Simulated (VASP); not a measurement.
# Run report: InGa3N4, geometry relaxation (part 1 of 5)

InGa3N4 (Cm, 8 atoms in the cell), computed with Kohn-Sham DFT of a periodic cell, LDA, VASP PAW LDA potentials, recommended, no spin polarisation (VASP 6.6.1).

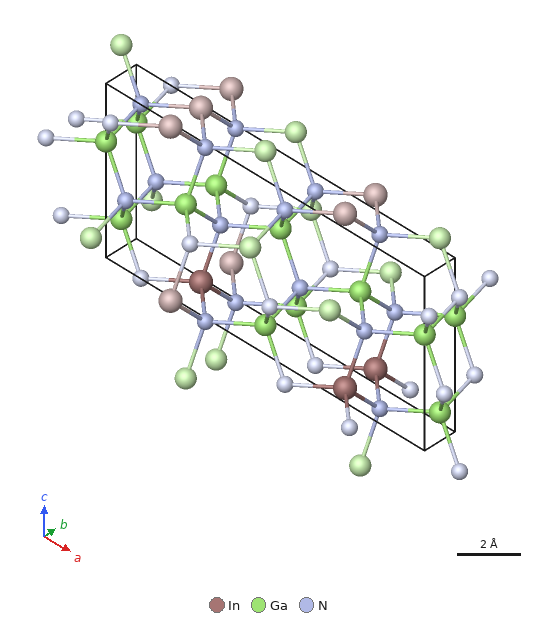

Figure 1. The starting structure (ball-and-stick view of the cell 2 times as large as that of the calculation, set on its symmetry axes, seen slightly off an axis; neighbours outside the cell are drawn fainter). An atom can appear more than once, as a periodic image. Near neighbours in the periodic cell (some may lie outside the picture): In has 4 N at 2.00 to 2.01 Å; Ga has 4 N at 2.00 to 2.01 Å; N has 4 Ga at 2.00 to 2.01 Å; N has 3 Ga at 2.00 to 2.01 Å and 1 In at 2.00 to 2.01 Å; N has 2 Ga at 2.00 to 2.01 Å and 2 In at 2.00 Å.

## INCAR
```
PREC     = Accurate       # precision mode
ENCUT    = 300            # plane-wave cutoff, eV
EDIFF    = 1E-6           # SCF threshold, eV
ISMEAR   = 0              # smearing method
SIGMA    = 0.02           # smearing width, eV
LREAL    = False          # projectors in reciprocal space
LASPH    = True           # aspherical terms in the spheres
NELM     = 80             # most SCF steps
ALGO     = Fast           # electronic algorithm
ISIF     = 3              # what is computed and relaxed
LWAVE    = False          # write WAVECAR
LCHARG   = False          # write CHGCAR
GGA      = CA             # functional
IBRION   = 2              # ionic algorithm
NSW      = 40             # ionic steps
EDIFFG   = -0.02          # ionic threshold
KPAR     = 2
```

## KPOINTS
```
Automatic mesh
0
Gamma
  6 4 6
```

## POSCAR
```
InGa3N4
1.0
   -1.6384263100      2.8378376200      0.0000000000
   -4.9152789400     -2.8378376200      0.0000000000
    3.2768526200      0.0000000000      5.3355161000
In Ga N
1 3 4
Direct
    0.2495418500      0.9162085200      0.4990837100
    0.7495418500      0.4162085200      0.4990837100
    0.4995418600      0.8328751900      0.9990837100
    0.9995418600      0.3328751900      0.9990837100
    0.9379581400      0.6046248100      0.8759162900
    0.4379581400      0.1046248100      0.8759162900
    0.1879581500      0.5212914800      0.3759162900
    0.6879581500      0.0212914800      0.3759162900
```

Run on 2 threads of Intel Xeon @ 2.50GHz (Skylake/Cascade Lake), 176 GiB of memory available, shared host.

Command:
```bash
cat potpaw_LDA.64/In_d/POTCAR potpaw_LDA.64/Ga_d/POTCAR potpaw_LDA.64/N/POTCAR > POTCAR
mpirun -np 2 vasp_std > vasp.out
```

## OSZICAR
```
N       E                     dE             d eps       ncg     rms          rms(c)
DAV:   1     0.636180811275E+03    0.63618E+03   -0.24666E+04  4296   0.211E+03
DAV:   2     0.525912478045E+02   -0.58359E+03   -0.56485E+03  4402   0.521E+02
DAV:   3    -0.529593844509E+02   -0.10555E+03   -0.10313E+03  4626   0.191E+02
DAV:   4    -0.604646270887E+02   -0.75052E+01   -0.74549E+01  5484   0.514E+01
DAV:   5    -0.606180892094E+02   -0.15346E+00   -0.15311E+00  5124   0.800E+00    0.178E+01
RMM:   6    -0.531305424990E+02    0.74875E+01   -0.24071E+01  4996   0.196E+01    0.849E+00
RMM:   7    -0.532444339603E+02   -0.11389E+00   -0.50053E+00  5124   0.110E+01    0.455E+00
RMM:   8    -0.531968023538E+02    0.47632E-01   -0.12857E+00  4996   0.628E+00    0.833E-01
RMM:   9    -0.532209286245E+02   -0.24126E-01   -0.48903E-01  5743   0.347E+00    0.662E-01
RMM:  10    -0.532426511137E+02   -0.21722E-01   -0.26907E-01  5561   0.184E+00    0.460E-01
RMM:  11    -0.532467976615E+02   -0.41465E-02   -0.72944E-02  4840   0.157E+00    0.450E-01
RMM:  12    -0.532476115621E+02   -0.81390E-03   -0.51057E-02  5057   0.104E+00    0.284E-01
RMM:  13    -0.532490288358E+02   -0.14173E-02   -0.18609E-02  6143   0.512E-01    0.382E-01
RMM:  14    -0.532499257037E+02   -0.89687E-03   -0.11021E-02  6107   0.303E-01    0.421E-01
RMM:  15    -0.532503932649E+02   -0.46756E-03   -0.49362E-03  5586   0.221E-01    0.497E-01
RMM:  16    -0.532504959958E+02   -0.10273E-03   -0.26815E-03  5128   0.167E-01    0.456E-01
RMM:  17    -0.532564882431E+02   -0.59922E-02   -0.22262E-02  6044   0.640E-01    0.116E+00
RMM:  18    -0.532617182795E+02   -0.52300E-02   -0.98936E-03  5691   0.392E-01    0.168E+00
RMM:  19    -0.532634240596E+02   -0.17058E-02   -0.27104E-03  5327   0.225E-01    0.186E+00
RMM:  20    -0.532654046711E+02   -0.19806E-02   -0.26775E-03  5306   0.153E-01    0.208E+00
RMM:  21    -0.532556107051E+02    0.97940E-02   -0.61754E-03  6144   0.396E-01    0.114E+00
RMM:  22    -0.532502258830E+02    0.53848E-02   -0.21248E-02  6747   0.576E-01    0.252E-01
RMM:  23    -0.532504715539E+02   -0.24567E-03   -0.18424E-03  5178   0.233E-01    0.171E-01
RMM:  24    -0.532504450875E+02    0.26466E-04   -0.20478E-03  5266   0.150E-01    0.777E-02
RMM:  25    -0.532505801618E+02   -0.13507E-03   -0.20440E-04  4673   0.891E-02    0.190E-01
RMM:  26    -0.532506568532E+02   -0.76691E-04   -0.10782E-04  4522   0.396E-02    0.238E-01
RMM:  27    -0.532505428108E+02    0.11404E-03   -0.11742E-04  4677   0.421E-02    0.166E-01
RMM:  28    -0.532504758712E+02    0.66940E-04   -0.14423E-04  5032   0.471E-02    0.107E-01
RMM:  29    -0.532504477736E+02    0.28098E-04   -0.96506E-05  4703   0.364E-02    0.599E-02
RMM:  30    -0.532504350831E+02    0.12690E-04   -0.10376E-04  4883   0.432E-02    0.213E-02
RMM:  31    -0.532504364836E+02   -0.14005E-05   -0.48422E-05  4402   0.281E-02    0.481E-03
RMM:  32    -0.532504377288E+02   -0.12452E-05   -0.16477E-05  3704   0.180E-02    0.523E-03
RMM:  33    -0.532504382581E+02   -0.52934E-06   -0.73612E-06  3471   0.105E-02
   1 F= -.53250438E+02 E0= -.53250438E+02  d E =-.532504E+02
       N       E                     dE             d eps       ncg     rms          rms(c)
DAV:   1    -0.883563656785E+02   -0.35106E+02   -0.76398E+02  5686   0.337E+02    0.444E+01
RMM:   2    -0.573249156414E+02    0.31031E+02   -0.90399E+01  4961   0.987E+01    0.163E+01
RMM:   3    -0.531661509506E+02    0.41588E+01   -0.18900E+01  5048   0.315E+01    0.595E+00
RMM:   4    -0.530052823009E+02    0.16087E+00   -0.62167E+00  5868   0.168E+01    0.669E+00
RMM:   5    -0.531157669781E+02   -0.11048E+00   -0.15454E+00  6121   0.667E+00    0.800E+00
RMM:   6    -0.533092191107E+02   -0.19345E+00   -0.17515E+00  5080   0.567E+00    0.120E+01
RMM:   7    -0.531619856540E+02    0.14723E+00   -0.42357E-01  4976   0.587E+00    0.831E+00
RMM:   8    -0.530297440751E+02    0.13224E+00   -0.19009E-01  4984   0.283E+00    0.626E+00
RMM:   9    -0.536791843505E+02   -0.64944E+00   -0.16909E+00  5647   0.966E+00    0.135E+01
RMM:  10    -0.537489081778E+02   -0.69724E-01   -0.13014E+01  6748   0.202E+01    0.227E+01
RMM:  11    -0.533914475373E+02    0.35746E+00   -0.13206E+00  5177   0.763E+00    0.144E+01
RMM:  12    -0.527465393850E+02    0.64491E+00   -0.21644E+00  6528   0.914E+00    0.257E+00
RMM:  13    -0.527549746162E+02   -0.84352E-02   -0.14252E-01  5068   0.320E+00    0.277E+00
RMM:  14    -0.527745880136E+02   -0.19613E-01   -0.52358E-02  5054   0.118E+00    0.322E+00
RMM:  15    -0.527441092495E+02    0.30479E-01   -0.37226E-02  5046   0.117E+00    0.701E-01
RMM:  16    -0.527428303936E+02    0.12789E-02   -0.17239E-02  4964   0.744E-01    0.425E-01
RMM:  17    -0.527436579080E+02   -0.82751E-03   -0.24442E-03  5921   0.357E-01    0.728E-01
RMM:  18    -0.527432151103E+02    0.44280E-03   -0.60705E-03  5036   0.328E-01    0.301E-01
RMM:  19    -0.527432647408E+02   -0.49631E-04   -0.72922E-04  6114   0.180E-01    0.348E-01
RMM:  20    -0.527434454790E+02   -0.18074E-03   -0.12652E-03  5054   0.155E-01    0.295E-01
RMM:  21    -0.527433356221E+02    0.10986E-03   -0.22385E-04  4980   0.124E-01    0.649E-02
RMM:  22    -0.527434759239E+02   -0.14030E-03   -0.12717E-03  5400   0.144E-01    0.130E-01
RMM:  23    -0.527434588067E+02    0.17117E-04   -0.83506E-05  5287   0.533E-02    0.130E-01
RMM:  24    -0.527433825891E+02    0.76218E-04   -0.41803E-05  4114   0.345E-02    0.103E-01
RMM:  25    -0.527433090938E+02    0.73495E-04   -0.11824E-04  5405   0.633E-02    0.887E-02
RMM:  26    -0.527432901785E+02    0.18915E-04   -0.25246E-04  5525   0.752E-02    0.927E-02
RMM:  27    -0.527432845453E+02    0.56332E-05   -0.27354E-05  4612   0.376E-02    0.845E-02
RMM:  28    -0.527432799103E+02    0.46350E-05   -0.10304E-05  3878   0.164E-02    0.769E-02
RMM:  29    -0.527432750219E+02    0.48883E-05   -0.82181E-06  3975   0.225E-02    0.428E-02
RMM:  30    -0.527432726182E+02    0.24038E-05   -0.54691E-06  3525   0.175E-02    0.263E-02
RMM:  31    -0.527432721085E+02    0.50967E-06   -0.20325E-06  2619   0.933E-03
   2 F= -.52743272E+02 E0= -.52743272E+02  d E =0.507166E+00
       N       E                     dE             d eps       ncg     rms          rms(c)
DAV:   1    -0.624836307534E+02   -0.97404E+01   -0.25525E+02  5670   0.271E+02    0.184E+01
RMM:   2    -0.560537859899E+02    0.64298E+01   -0.20733E+01  4871   0.415E+01    0.887E+00
RMM:   3    -0.543293427668E+02    0.17244E+01   -0.87798E+00  4905   0.257E+01    0.150E+00
RMM:   4    -0.543365345965E+02   -0.71918E-02   -0.15661E+00  5939   0.889E+00    0.163E+00
RMM:   5    -0.543006592505E+02    0.35875E-01   -0.22270E-01  5283   0.329E+00    0.137E+00
RMM:   6    -0.542817601835E+02    0.18899E-01   -0.79059E-02  5366   0.200E+00    0.675E-01
RMM:   7    -0.542814016932E+02    0.35849E-03   -0.32159E-02  5922   0.105E+00    0.306E-01
RMM:   8    -0.542819972804E+02   -0.59559E-03   -0.12899E-02  5518   0.545E-01    0.162E-01
RMM:   9    -0.542823814077E+02   -0.38413E-03   -0.63827E-03  5959   0.340E-01    0.137E-01
RMM:  10    -0.542826345116E+02   -0.25310E-03   -0.32205E-03  6009   0.213E-01    0.842E-02
RMM:  11    -0.542827058794E+02   -0.71368E-04   -0.16782E-03  5148   0.201E-01    0.124E-02
RMM:  12    -0.542827737177E+02   -0.67838E-04   -0.85953E-04  5405   0.111E-01    0.233E-02
RMM:  13    -0.542828146277E+02   -0.40910E-04   -0.48540E-04  4916   0.689E-02    0.178E-02
RMM:  14    -0.542828357546E+02   -0.21127E-04   -0.25254E-04  3988   0.492E-02    0.238E-02
RMM:  15    -0.542828496840E+02   -0.13929E-04   -0.15354E-04  4034   0.390E-02    0.791E-02
RMM:  16    -0.542828551398E+02   -0.54558E-05   -0.80909E-05  4131   0.378E-02    0.476E-02
RMM:  17    -0.542828589340E+02   -0.37942E-05   -0.47101E-05  3522   0.218E-02    0.954E-03
RMM:  18    -0.542828612064E+02   -0.22724E-05   -0.27054E-05  3317   0.154E-02    0.383E-03
RMM:  19    -0.542828625644E+02   -0.13580E-05   -0.16153E-05  3184   0.116E-02    0.471E-03
RMM:  20    -0.542828634129E+02   -0.84845E-06   -0.99194E-06  3047   0.896E-03
   3 F= -.54282863E+02 E0= -.54282863E+02  d E =-.103243E+01
       N       E                     dE             d eps       ncg     rms          rms(c)
DAV:   1    -0.542975278745E+02   -0.14665E-01   -0.33133E-01  5780   0.838E+00    0.714E-01
RMM:   2    -0.542873986407E+02    0.10129E-01   -0.24461E-02  4897   0.149E+00    0.328E-01
RMM:   3    -0.542852209068E+02    0.21777E-02   -0.10579E-02  4949   0.851E-01    0.651E-02
RMM:   4    -0.542851670080E+02    0.53899E-04   -0.14682E-03  5818   0.280E-01    0.670E-02
RMM:   5    -0.542851066245E+02    0.60384E-04   -0.32460E-04  5757   0.111E-01    0.529E-02
RMM:   6    -0.542850714430E+02    0.35182E-04   -0.99200E-05  5293   0.661E-02    0.125E-02
RMM:   7    -0.542850719963E+02   -0.55334E-06   -0.34566E-05  4886   0.358E-02    0.134E-02
RMM:   8    -0.542850734849E+02   -0.14886E-05   -0.17745E-05  3882   0.214E-02    0.545E-03
RMM:   9    -0.542850731607E+02    0.32422E-06   -0.90617E-06  3702   0.156E-02
   4 F= -.54285073E+02 E0= -.54285073E+02  d E =-.103463E+01
       N       E                     dE             d eps       ncg     rms          rms(c)
DAV:   1    -0.542141501041E+02    0.70923E-01   -0.12940E+02  4552   0.715E+01    0.599E+00
RMM:   2    -0.543950080515E+02   -0.18086E+00   -0.50024E+00  5073   0.177E+01    0.264E+00
RMM:   3    -0.543948606985E+02    0.14735E-03   -0.10402E+00  5390   0.787E+00    0.891E-01
RMM:   4    -0.544029397454E+02   -0.80790E-02   -0.23140E-01  5833   0.320E+00    0.663E-01
RMM:   5    -0.544044316046E+02   -0.14919E-02   -0.40518E-02  5904   0.139E+00    0.506E-01
RMM:   6    -0.544051539211E+02   -0.72232E-03   -0.17352E-02  5983   0.670E-01    0.164E-01
RMM:   7    -0.544052773896E+02   -0.12347E-03   -0.67957E-03  5173   0.496E-01    0.981E-02
RMM:   8    -0.544055299089E+02   -0.25252E-03   -0.36040E-03  6205   0.266E-01    0.208E-01
RMM:   9    -0.544056434204E+02   -0.11351E-03   -0.12675E-03  6203   0.154E-01    0.384E-01
RMM:  10    -0.544056675943E+02   -0.24174E-04   -0.74780E-04  5265   0.122E-01    0.199E-01
RMM:  11    -0.544056917089E+02   -0.24115E-04   -0.30586E-04  5389   0.694E-02    0.217E-01
RMM:  12    -0.544057068029E+02   -0.15094E-04   -0.18103E-04  4184   0.452E-02    0.234E-01
RMM:  13    -0.544057111055E+02   -0.43026E-05   -0.79092E-05  3951   0.334E-02    0.234E-01
RMM:  14    -0.544057124665E+02   -0.13609E-05   -0.46521E-05  3898   0.287E-02    0.219E-01
RMM:  15    -0.544057115456E+02    0.92088E-06   -0.26474E-05  3894   0.241E-02    0.163E-01
RMM:  16    -0.544057113728E+02    0.17283E-06   -0.13003E-05  3477   0.168E-02    0.117E-01
RMM:  17    -0.544057112699E+02    0.10283E-06   -0.88591E-06  3338   0.115E-02
   5 F= -.54405711E+02 E0= -.54405711E+02  d E =-.120638E+00
       N       E                     dE             d eps       ncg     rms          rms(c)
DAV:   1    -0.544714934824E+02   -0.65782E-01   -0.20576E+01  4107   0.265E+01    0.298E+00
RMM:   2    -0.544796789977E+02   -0.81855E-02   -0.64558E-01  5019   0.670E+00    0.105E+00
RMM:   3    -0.544797861273E+02   -0.10713E-03   -0.14189E-01  5627   0.267E+00    0.272E-01
RMM:   4    -0.544809024530E+02   -0.11163E-02   -0.28170E-02  5949   0.111E+00    0.387E-01
RMM:   5    -0.544810357573E+02   -0.13330E-03   -0.54088E-03  6112   0.460E-01    0.328E-01
RMM:   6    -0.544809000397E+02    0.13572E-03   -0.20424E-03  5366   0.253E-01    0.853E-02
RMM:   7    -0.544808244906E+02    0.75549E-04   -0.11532E-03  5079   0.208E-01    0.282E-02
RMM:   8    -0.544808618918E+02   -0.37401E-04   -0.51648E-04  6165   0.112E-01    0.854E-02
RMM:   9    -0.544808827036E+02   -0.20812E-04   -0.22971E-04  5392   0.640E-02    0.145E-01
RMM:  10    -0.544808818136E+02    0.88995E-06   -0.10585E-04  5124   0.532E-02    0.630E-02
RMM:  11    -0.544808861266E+02   -0.43130E-05   -0.63510E-05  4274   0.310E-02    0.518E-02
RMM:  12    -0.544808884633E+02   -0.23367E-05   -0.29439E-05  3872   0.222E-02    0.588E-02
RMM:  13    -0.544808899281E+02   -0.14648E-05   -0.17486E-05  3625   0.151E-02    0.686E-02
RMM:  14    -0.544808901912E+02   -0.26308E-06   -0.94737E-06  3435   0.149E-02
   6 F= -.54480890E+02 E0= -.54480890E+02  d E =-.195817E+00
       N       E                     dE             d eps       ncg     rms          rms(c)
DAV:   1    -0.545185665353E+02   -0.37677E-01   -0.46223E+00  5958   0.205E+01    0.173E+00
RMM:   2    -0.544915152108E+02    0.27051E-01   -0.34724E-01  5008   0.533E+00    0.794E-01
RMM:   3    -0.544870039525E+02    0.45113E-02   -0.11978E-01  5215   0.267E+00    0.200E-01
RMM:   4    -0.544900432712E+02   -0.30393E-02   -0.40563E-02  6048   0.125E+00    0.231E-01
RMM:   5    -0.544902887949E+02   -0.24552E-03   -0.51498E-03  6147   0.448E-01    0.218E-01
RMM:   6    -0.544901451225E+02    0.14367E-03   -0.78416E-04  5345   0.211E-01    0.916E-02
RMM:   7    -0.544900359304E+02    0.10919E-03   -0.53369E-04  5411   0.156E-01    0.278E-02
RMM:   8    -0.544900365444E+02   -0.61393E-06   -0.17129E-04  5817   0.861E-02    0.366E-02
RMM:   9    -0.544900442521E+02   -0.77077E-05   -0.85269E-05  5445   0.428E-02    0.528E-02
RMM:  10    -0.544900466832E+02   -0.24311E-05   -0.32033E-05  3972   0.272E-02    0.588E-02
RMM:  11    -0.544900482508E+02   -0.15676E-05   -0.19895E-05  3652   0.212E-02    0.515E-02
RMM:  12    -0.544900465831E+02    0.16677E-05   -0.11839E-05  3834   0.177E-02    0.452E-02
RMM:  13    -0.544900493524E+02   -0.27694E-05   -0.98077E-06  3680   0.152E-02    0.603E-02
RMM:  14    -0.544900512126E+02   -0.18601E-05   -0.61728E-06  3293   0.101E-02    0.715E-02
RMM:  15    -0.544900511134E+02    0.99200E-07   -0.24566E-06  2888   0.844E-03
   7 F= -.54490051E+02 E0= -.54490051E+02  d E =-.916092E-02
       N       E                     dE             d eps       ncg     rms          rms(c)
DAV:   1    -0.544951150064E+02   -0.50638E-02   -0.40650E-01  5880   0.586E+00    0.566E-01
RMM:   2    -0.544923769358E+02    0.27381E-02   -0.28741E-02  5019   0.152E+00    0.260E-01
RMM:   3    -0.544919396328E+02    0.43730E-03   -0.10694E-02  5231   0.773E-01    0.615E-02
RMM:   4    -0.544921764834E+02   -0.23685E-03   -0.33245E-03  6039   0.364E-01    0.719E-02
RMM:   5    -0.544921973153E+02   -0.20832E-04   -0.44223E-04  6132   0.131E-01    0.661E-02
RMM:   6    -0.544921816157E+02    0.15700E-04   -0.70985E-05  5254   0.636E-02    0.228E-02
RMM:   7    -0.544921721463E+02    0.94695E-05   -0.50678E-05  5289   0.474E-02    0.118E-02
```

Time and hardware: the LDA cell relaxation behind this (8 atoms in its input) took 16 min of wall time on 2 MPI ranks of Intel Xeon Platinum 8259CL (Skylake/Cascade Lake). The machine was shared with other jobs, which can slow a run.
